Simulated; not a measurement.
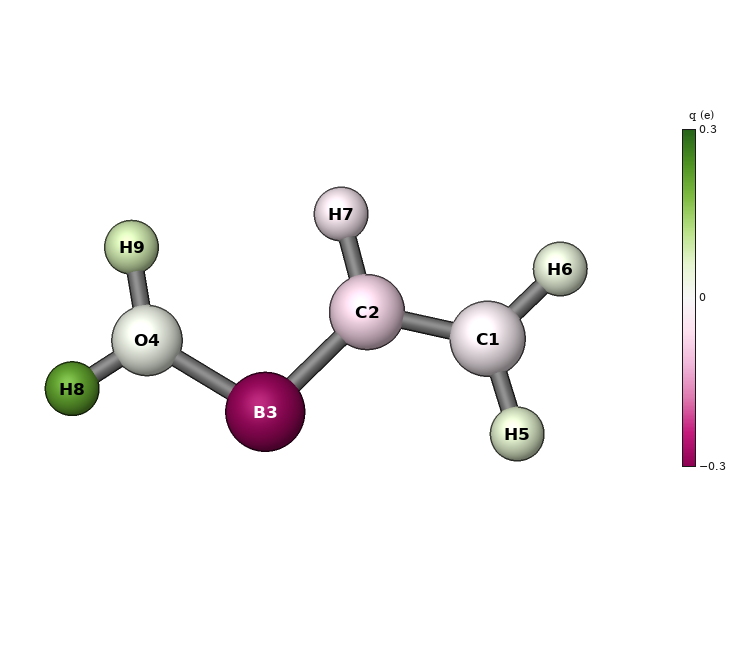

Atoms are coloured by their Mulliken charges. The computed structure is the end point of a PBE-D4/def2-SVP optimisation. No frequency run is at hand to confirm it as a minimum. Method: RKS PBE-D4/def2-SVP.

List the Mulliken charges.

```
atom  value (e)
  C1      −0.02
  C2      −0.07
  B3      −0.29
  O4       0.02
  H5       0.06
  H6       0.04
  H7      −0.03
  H8       0.21
  H9       0.08
```

Mulliken values depend strongly on the basis set and can even reverse the polarity of a bond.

The run behind this (9 atoms in its input) needed 16 s on 2 threads of Arm Neoverse V1. The host was shared, so the time is rough. The program was a development build.
